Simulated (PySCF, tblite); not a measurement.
# C₅H₁₂AsB: geometry, infrared bands and NMR shifts

Aim: predict the infrared bands and NMR shifts of C₅H₁₂AsB (`CC#C[BH2-][AsH2+]CC`).

Programs: tblite 0.8.0 and PySCF 2.14.0, with density-fitted response routines of our own. Each step states its level of theory. These are calculated values for one molecule in the gas phase, unless marked as measured. Atoms are numbered from 0 throughout.

## (1) The starting structure

19 atoms, charge 0, multiplicity 1; geometry from: force field or distance geometry start.

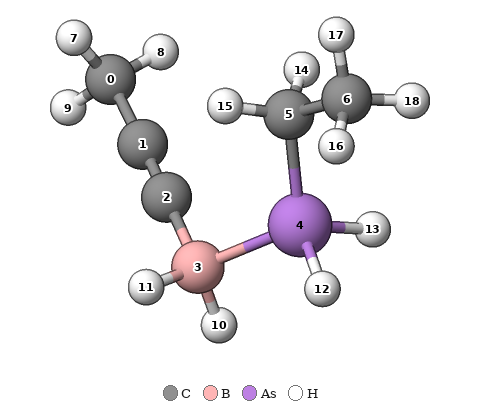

As it starts; carbon grey, boron pink, arsenic purple, hydrogen white, atoms numbered.

## (2) Relaxing the molecule with GFN2-xTB

The job: settings as JSON, then the geometry in Å.

```
{"job": {"kind": "relax", "xc": "GFN2-xTB", "basis": "xTB"}, "charge": 0, "multiplicity": 1}
C      3.565500    -1.193900    -0.365100
C      2.522500    -0.129000    -0.284500
C      1.700400     0.744000    -0.194000
B      0.647300     1.892000    -0.100900
As    -1.173900     1.097400    -0.575100
C     -1.521100    -0.611200     0.274900
C     -3.018100    -0.878400     0.408200
H      3.528900    -1.747400     0.580700
H      3.435700    -1.781400    -1.276700
H      4.577000    -0.722600    -0.428200
H      0.851700     2.741000    -0.902400
H      0.636600     2.380400     0.995100
H     -2.265200     2.183300    -0.235000
H     -1.209500     0.943200    -2.151600
H     -1.052000    -1.429300    -0.324200
H     -1.107500    -0.594500     1.317700
H     -3.485900    -0.024800     0.941400
H     -3.152900    -1.862000     0.925500
H     -3.489500    -0.997600    -0.597800
```

On the command line:

```
$ OMP_NUM_THREADS=1 python probes_run.py task.json out
```

One launch serves the whole session: the jobs run in the order shown.

What it wrote:

```text
step      E/eV     max force
  0    -552.84627    1.838
  1    -553.02509    2.001
  2    -553.11410    4.637
  3    -553.28318    0.979
  4    -553.34800    0.843
  5    -553.43212    0.834
  6    -553.45359    0.413
  7    -553.47513    0.422
  8    -553.49144    0.554
  9    -553.50638    0.358
 10    -553.51651    0.260
 11    -553.52677    0.276
 12    -553.53670    0.392
 13    -553.54459    0.277
 14    -553.54888    0.115
 15    -553.55125    0.145
 16    -553.55322    0.162
 17    -553.55476    0.101
 18    -553.55575    0.063
 19    -553.55642    0.065
 20    -553.55702    0.080
 21    -553.55771    0.062
 22    -553.55852    0.068
 23    -553.55940    0.071
 24    -553.56025    0.081
 25    -553.56108    0.080
 26    -553.56189    0.069
 27    -553.56262    0.058
 28    -553.56328    0.071
 29    -553.56392    0.078
 30    -553.56460    0.069
 31    -553.56528    0.058
 32    -553.56584    0.061
 33    -553.56625    0.047
 34    -553.56662    0.056
 35    -553.56703    0.053
 36    -553.56745    0.065
 37    -553.56782    0.048
 38    -553.56812    0.045
 39    -553.56841    0.044
 40    -553.56867    0.053
 41    -553.56887    0.035
 42    -553.56899    0.028
 43    -553.56912    0.030
 44    -553.56929    0.051
 45    -553.56949    0.050
 46    -553.56969    0.040
 47    -553.56985    0.033
 48    -553.57002    0.051
 49    -553.57022    0.060
 50    -553.57043    0.040
 51    -553.57061    0.033
 52    -553.57076    0.040
 53    -553.57094    0.061
 54    -553.57118    0.064
 55    -553.57151    0.061
 56    -553.57189    0.055
 57    -553.57222    0.050
 58    -553.57246    0.055
 59    -553.57265    0.035
 60    -553.57281    0.041
 61    -553.57298    0.034
 62    -553.57316    0.044
 63    -553.57332    0.037
 64    -553.57347    0.034
 65    -553.57365    0.036
 66    -553.57395    0.069
 67    -553.57441    0.089
 68    -553.57502    0.072
 69    -553.57564    0.069
 70    -553.57617    0.056
 71    -553.57662    0.064
 72    -553.57707    0.057
 73    -553.57757    0.053
 74    -553.57802    0.046
 75    -553.57768    0.116
 76    -553.57862    0.066
 77    -553.57883    0.047
 78    -553.57932    0.042
 79    -553.57951    0.037
 80    -553.58000    0.040
 81    -553.58026    0.032
 82    -553.58053    0.056
 83    -553.58078    0.035
 84    -553.58115    0.047
 85    -553.58132    0.035
 86    -553.58150    0.032
 87    -553.58176    0.057
 88    -553.58214    0.084
 89    -553.58265    0.087
 90    -553.58311    0.049
 91    -553.58342    0.047
 92    -553.58366    0.087
 93    -553.58405    0.082
 94    -553.58471    0.052
 95    -553.58541    0.059
 96    -553.58589    0.055
 97    -553.58649    0.058
 98    -553.58728    0.060
 99    -553.58827    0.070
100    -553.58889    0.066
101    -553.58934    0.049
102    -553.58978    0.063
103    -553.59005    0.044
104    -553.59027    0.040
105    -553.59060    0.084
106    -553.59078    0.125
107    -553.59105    0.040
108    -553.59131    0.056
109    -553.59149    0.051
110    -553.59169    0.028
111    -553.59190    0.035
112    -553.59217    0.071
113    -553.59238    0.074
114    -553.59267    0.051
115    -553.59291    0.039
116    -553.59328    0.061
117    -553.59359    0.085
118    -553.59430    0.100
119    -553.59501    0.064
120    -553.59549    0.060
121    -553.59562    0.070
122    -553.59595    0.035
123    -553.59610    0.029
124    -553.59644    0.035
125    -553.59665    0.035
126    -553.59684    0.029
127    -553.59697    0.027
128    -553.59709    0.022
129    -553.59723    0.015
130    -553.59733    0.014
131    -553.59739    0.014
132    -553.59742    0.012
133    -553.59744    0.009
```

Relaxation path: (not every step is listed)

| step | energy from step 0 (eV) | largest force (eV/Å) |
| --- | --- | --- |
| 0 | 0.0000 | 1.8384 |
| 1 | -0.1788 | 2.0007 |
| 2 | -0.2678 | 4.6367 |
| 3 | -0.4369 | 0.9788 |
| 4 | -0.5017 | 0.8434 |
| 5 | -0.5859 | 0.8337 |
| 6 | -0.6073 | 0.4132 |
| 7 | -0.6289 | 0.4215 |
| 8 | -0.6452 | 0.5543 |
| 20 | -0.7107 | 0.0800 |
| 32 | -0.7196 | 0.0608 |
| 44 | -0.7230 | 0.0514 |
| 56 | -0.7256 | 0.0549 |
| 68 | -0.7287 | 0.0718 |
| 80 | -0.7337 | 0.0401 |
| 92 | -0.7374 | 0.0868 |
| 104 | -0.7440 | 0.0403 |
| 116 | -0.7470 | 0.0615 |
| 128 | -0.7508 | 0.0220 |
| 129 | -0.7510 | 0.0154 |
| 130 | -0.7511 | 0.0142 |
| 131 | -0.7511 | 0.0144 |
| 132 | -0.7512 | 0.0116 |
| 133 | -0.7512 | 0.0095 |

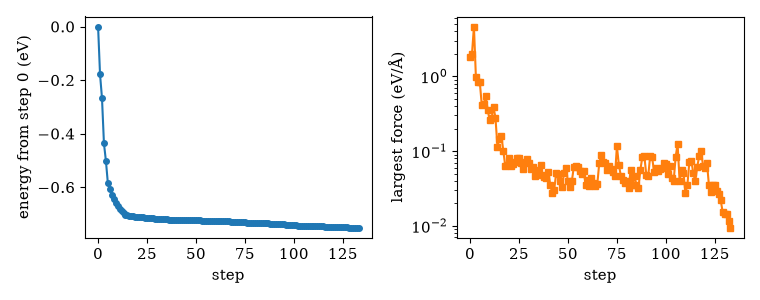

Energy and largest force along the relaxation.

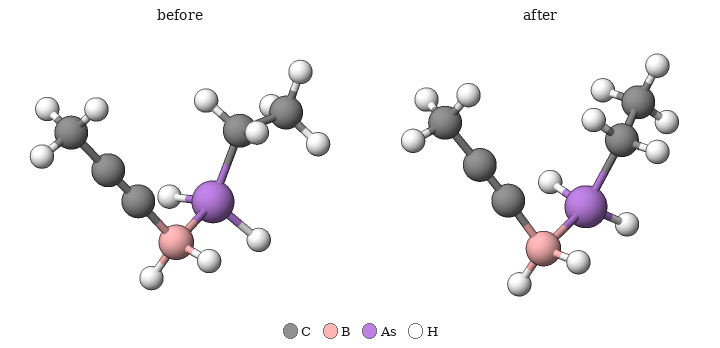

The geometry before (left) and after (right).

Close pairs (by a distance rule), those that changed most:

| bond | before (Å) | after (Å) | change (Å) |
| --- | --- | --- | --- |
| B3–As4 | 2.043 | 2.142 | +0.100 |
| As4–H13 | 1.584 | 1.489 | -0.095 |
| As4–H12 | 1.577 | 1.507 | -0.069 |
| C0–C1 | 1.493 | 1.452 | -0.041 |
| C6–H17 | 1.119 | 1.090 | -0.030 |
| C0–H9 | 1.118 | 1.090 | -0.027 |
| C6–H18 | 1.117 | 1.091 | -0.027 |
| C5–H15 | 1.122 | 1.096 | -0.026 |

The end geometry stands in the next job.

## (3) Infrared spectrum with GFN2-xTB

The job: settings as JSON, then the geometry in Å.

```
{"job": {"kind": "ir", "xc": "GFN2-xTB", "basis": "xTB"}, "charge": 0, "multiplicity": 1}
C      3.224846    -1.306530    -0.554989
C      2.365721    -0.149484    -0.378725
C      1.672118     0.825350    -0.227900
B      0.852107     2.120966    -0.011431
As    -1.092050     1.309920    -0.401456
C     -1.513638    -0.273991     0.678928
C     -2.691820    -1.083037     0.151906
H      3.156738    -1.966853     0.310738
H      2.934568    -1.864173    -1.446464
H      4.260304    -0.983573    -0.667449
H      1.023732     2.972700    -0.821141
H      0.784720     2.490345     1.118935
H     -2.471697     1.913946    -0.460807
H     -1.237649     0.687338    -1.746383
H     -0.603865    -0.883714     0.709134
H     -1.705299     0.061447     1.704935
H     -3.600080    -0.480044     0.139115
H     -2.872011    -1.957682     0.776324
H     -2.496550    -1.423681    -0.865568
```

What it wrote:

```text
mode    cm-1     km/mol
  1     -10.9      0.07
  2      33.0      0.85
  3      49.2      1.05
  4      66.1      2.49
  5      86.7      2.46
  6     181.8      1.69
  7     185.5      0.91
  8     207.3      8.15
  9     246.7     17.15
 10     262.4      1.03
 11     313.9      6.57
 12     315.9      0.28
 13     408.2     47.82
 14     555.9     49.69
 15     611.0      2.44
 16     675.9     71.53
 17     708.2      4.04
 18     730.8    103.38
 19     796.2     43.61
 20     882.7     20.07
 21     924.9    379.55
 22     986.2     26.33
 23     995.6     42.44
 24    1006.3      7.87
 25    1021.4      4.88
 26    1029.0      4.37
 27    1069.4     16.98
 28    1113.6     19.70
 29    1169.8     27.67
 30    1217.2      4.83
 31    1250.3      1.80
 32    1389.7      0.19
 33    1409.7      2.34
 34    1446.5      0.66
 35    1465.4      3.90
 36    1466.1      4.02
 37    1490.9      1.71
 38    1495.1      7.28
 39    1862.7    889.39
 40    2001.0    535.44
 41    2329.1     53.93
 42    2425.1    155.66
 43    2458.0    157.33
 44    2904.0     36.83
 45    2923.5     25.43
 46    2984.8     36.50
 47    2988.9     31.59
 48    2995.4     37.22
 49    2999.5     42.02
 50    3001.1     38.11
 51    3011.3     36.55
```

The strongest bands and the atoms that carry them (share of the mass-weighted mode):

| cm⁻¹ | km/mol | atoms |
| --- | --- | --- |
| 676 | 71.5 | H11 24 %, H12 18 %, H10 15 %, B3 15 % |
| 731 | 103.4 | H12 24 %, H13 24 %, H10 12 %, B3 10 % |
| 925 | 379.6 | H10 31 %, H11 26 %, H13 14 %, H12 14 % |
| 1863 | 889.4 | H12 99 % |
| 2001 | 535.4 | H13 99 % |
| 2329 | 53.9 | C1 52 %, C2 46 % |
| 2425 | 155.7 | H11 92 % |
| 2458 | 157.3 | H10 93 % |

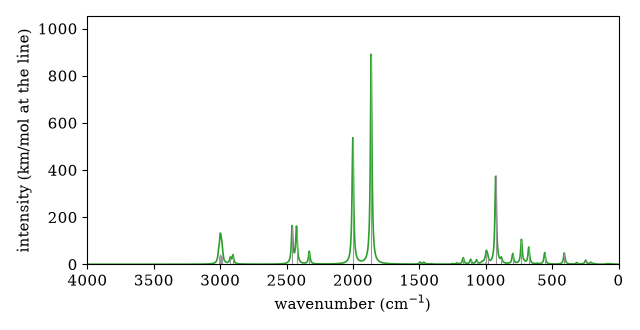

The infrared spectrum from these modes, unscaled. Lines are broadened to a width of 14 cm⁻¹ (Lorentzian).

## (4) Shielding tensors: PBE0/pcSseg-1

Settings changed since step 3:

```diff
@@ -1,2 +1,2 @@
-{"job": {"kind": "ir", "xc": "GFN2-xTB", "basis": "xTB"}, "charge": 0, "multiplicity": 1}
+{"job": {"kind": "nmr", "xc": "PBE0", "basis": "pcSseg-1"}, "charge": 0, "multiplicity": 1}
 C      3.224846    -1.306530    -0.554989
```

Level: GIAO PBE0/pcSseg-1 NMR shielding, non-relativistic, gas phase.

What it wrote:

```text
coarse grid: 68080 points
cycle   1  E = -2457.4890315032  dE = -2.649e-01  |g| = 8.787e-01  |ddm| = 4.177e+00
cycle   2  E = -2457.4424418771  dE =  4.659e-02  |g| = 8.799e-01  |ddm| = 1.535e+00
cycle   3  E = -2457.5748382548  dE = -1.324e-01  |g| = 2.410e-01  |ddm| = 1.007e+00
cycle   4  E = -2457.5863693068  dE = -1.153e-02  |g| = 1.113e-01  |ddm| = 2.304e-01
cycle   5  E = -2457.5892036976  dE = -2.834e-03  |g| = 1.666e-02  |ddm| = 1.081e-01
cycle   6  E = -2457.5892808736  dE = -7.718e-05  |g| = 4.805e-03  |ddm| = 2.426e-02
cycle   7  E = -2457.5892867700  dE = -5.896e-06  |g| = 1.088e-03  |ddm| = 4.652e-03
final grid: 144792 points
cycle   8  E = -2457.5892715924  dE =  3.717e-08  |g| = 1.317e-03  |ddm| = 3.706e-03
cycle   9  E = -2457.5892712269  dE =  3.655e-07  |g| = 1.817e-03  |ddm| = 3.199e-03
cycle  10  E = -2457.5892720251  dE = -7.982e-07  |g| = 3.377e-04  |ddm| = 1.740e-03
cycle  11  E = -2457.5892720532  dE = -2.810e-08  |g| = 5.164e-05  |ddm| = 2.776e-04
cycle  12  E = -2457.5892720539  dE = -7.212e-10  |g| = 1.069e-05  |ddm| = 6.507e-05
converged SCF energy = -2457.5892720539

GIAO shielding tensors (ppm)
atom      isotropic    diamagn.    paramagn.     s11        s22        s33       span
  0 C      180.416     250.914     -70.499    172.468    173.123    195.655     23.187
  1 C       80.967     274.276    -193.308     -9.288      6.738    245.452    254.741
  2 C       93.747     257.435    -163.688      1.461      7.952    271.827    270.366
  3 B      131.313     187.544     -56.231    117.293    127.379    149.266     31.973
  4 As    1487.933    2880.400   -1392.467   1327.259   1393.453   1743.087    415.827
  5 C      171.031     251.247     -80.216    157.456    172.886    182.751     25.295
  6 C      168.640     246.750     -78.109    154.384    163.094    188.443     34.059
  7 H       29.721      30.607      -0.886     24.511     28.440     36.212     11.701
  8 H       29.761      30.346      -0.585     24.610     28.517     36.156     11.545
  9 H       29.596      24.492       5.104     24.425     27.598     36.766     12.342
 10 H       29.140      28.623       0.517     24.889     28.444     34.088      9.198
 11 H       29.097      29.110      -0.013     25.143     28.493     33.654      8.511
 12 H       27.231      30.837      -3.606     20.561     22.129     39.004     18.443
 13 H       28.106      32.916      -4.810     22.318     23.399     38.600     16.282
 14 H       29.233      35.250      -6.016     22.440     29.456     35.804     13.364
 15 H       30.077      32.291      -2.215     24.406     28.656     37.168     12.762
 16 H       30.408      29.165       1.243     25.510     28.794     36.920     11.409
 17 H       29.955      28.560       1.395     24.677     26.748     38.440     13.763
 18 H       30.504      30.878      -0.374     25.730     29.330     36.453     10.723
```

It took 34 s on 1 thread of Intel Xeon Platinum 8488C, shared host; peak memory 1 GiB.

Shifts follow as δ = σ(reference) − σ, with reference shieldings (ppm) from runs at the same level and on the same kind of geometry: ¹H TMS 31.72, ¹³C TMS 186.9, ¹¹B BF3·OEt2 100.1, ⁷⁵As AsH3 1989. The references are single molecules in the gas phase. Shifts against hydride references such as AlH4− lie on their own scale. Atoms listed in one row are averaged.

| atoms | environment | σ (ppm) | δ (ppm) |
| --- | --- | --- | --- |
| C1 | alkyne carbon | 81.0 | 106.0 |
| C2 | alkyne carbon | 93.7 | 93.2 |
| C6 | methyl carbon | 168.6 | 18.3 |
| C5 | sp3 CH2 bonded to As | 171.0 | 15.9 |
| C0 | propargylic methyl carbon | 180.4 | 6.5 |
| H12, H13 | hydrogen on an arsenic bonded to C, B | 27.67 | 4.05 |
| H10, H11 | hydrogen on a boron bonded to C, As | 29.12 | 2.60 |
| H14, H15 | hydrogen on an sp3 CH2 bonded to As | 29.66 | 2.06 |
| H7, H8, H9 | hydrogen on a propargylic methyl carbon | 29.69 | 2.02 |
| H16, H17, H18 | hydrogen on a methyl carbon | 30.29 | 1.43 |
| B3 | boron bonded to C, As, 2 H | 131.3 | -31.2 |
| As4 | arsenic bonded to C, B, 2 H | 1488 | 501 |

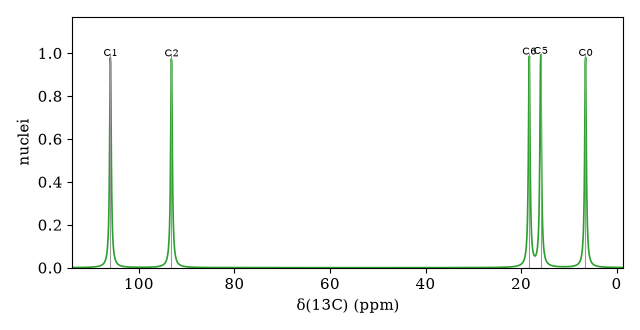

¹³C lines at the computed shifts, without couplings. Lines are broadened to a width of 0.40 ppm (Lorentzian).

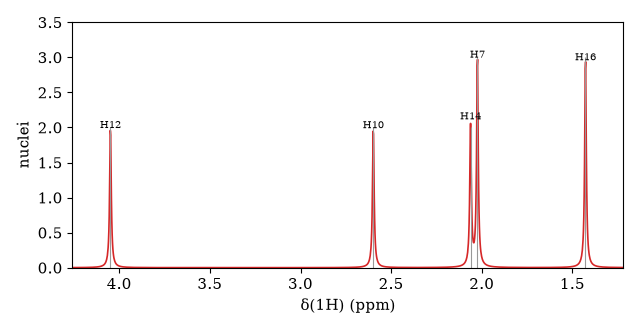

¹H lines at the computed shifts, without couplings. Lines are broadened to a width of 0.01 ppm (Lorentzian).

Charges from the same density, by scheme (e):

| atoms | Mulliken | IAO | Hirshfeld | ESP fit |
| --- | --- | --- | --- | --- |
| C0 | -0.16 | -0.43 | -0.10 | -0.51 |
| C1 | -0.30 | -0.07 | -0.06 | 0.15 |
| C2 | -0.21 | -0.17 | -0.15 | -0.38 |
| B3 | 0.05 | -0.40 | -0.06 | 0.03 |
| As4 | 0.03 | 0.68 | 0.37 | 0.20 |
| C5 | -0.41 | -0.43 | -0.10 | 0.10 |
| C6 | -0.27 | -0.41 | -0.12 | -0.35 |

ESP fit charges:

C0 -0.51; C1 0.15; C2 -0.38; B3 0.03; As4 0.20; C5 0.10; C6 -0.35; H7 0.16; H8 0.16; H9 0.17; H10 -0.07; H11 -0.08; H12 0.02; H13 0.03; H14 0.04; H15 0.04; H16 0.08; H17 0.10; H18 0.09

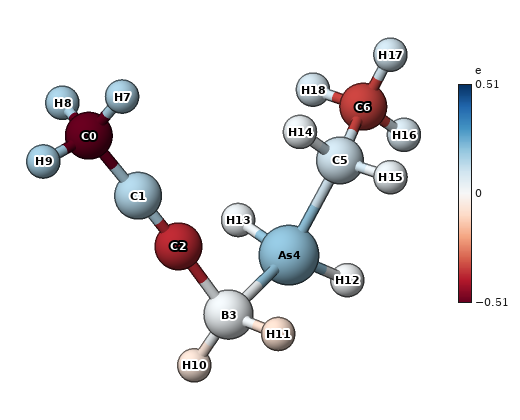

ESP fit charges, as colours on the atoms.

Mayer bond orders: C0–C1 1.17, C1–C2 2.58, C2–B3 0.98, B3–As4 0.56, As4–C5 1.00, C5–C6 1.04.

## (5) Results

```
                                                              quantity                             value
                             strongest single infrared mode (GFN2-xTB)             1863 cm⁻¹, 889 km/mol
                                          zero-point energy (GFN2-xTB)                     91.7 kcal/mol
                                ¹³C shifts against TMS (PBE0/pcSseg-1)  106.0, 93.2, 18.3, 15.9, 6.5 ppm
¹H shifts against TMS (PBE0/pcSseg-1, means over atoms taken as alike)  4.05, 2.60, 2.06, 2.02, 1.43 ppm
                           ¹¹B shifts against BF3·OEt2 (PBE0/pcSseg-1)                         -31.2 ppm
                              ⁷⁵As shifts against AsH3 (PBE0/pcSseg-1)                           501 ppm
```

**Reading.** Over 133 steps the energy fell by 0.751 eV; of the close pairs, B3–As4 changed most, 2.043 to 2.142 Å. The lowest mode is slightly imaginary (11i cm⁻¹), a soft motion within the noise of the Hessian, so the minimum is not strictly shown. The strongest single mode, at 1863 cm⁻¹, moves mainly H12. GFN2-xTB is a fitted tight-binding method: band positions and strengths are rough. Its intensities can rank the bands wrongly. At PBE0/pcSseg-1: The widest tensor belongs to As4: span 416 ppm, with a paramagnetic part of -1392 ppm. Spin-orbit coupling is left out, which matters for shieldings and couplings at and beside the heavy atoms.
